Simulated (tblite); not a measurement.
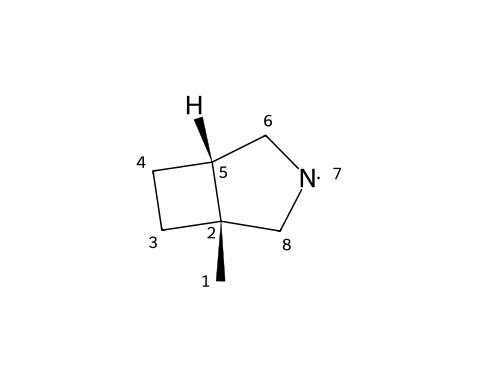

Skeletal drawing with numbered atoms; wedges and dashes mark any stereocentres. The configuration is that of a computed structure (GFN2-xTB).

Question: Assign CIP descriptors.

Answer: C2: R; C5: S.

The GFN2-xTB harmonic vibrations run behind this (20 atoms in its input) needed 0.7 s of wall time on one thread of AMD EPYC 7B13, with a peak memory of 0.18 GiB. The host was shared, so the time is rough.
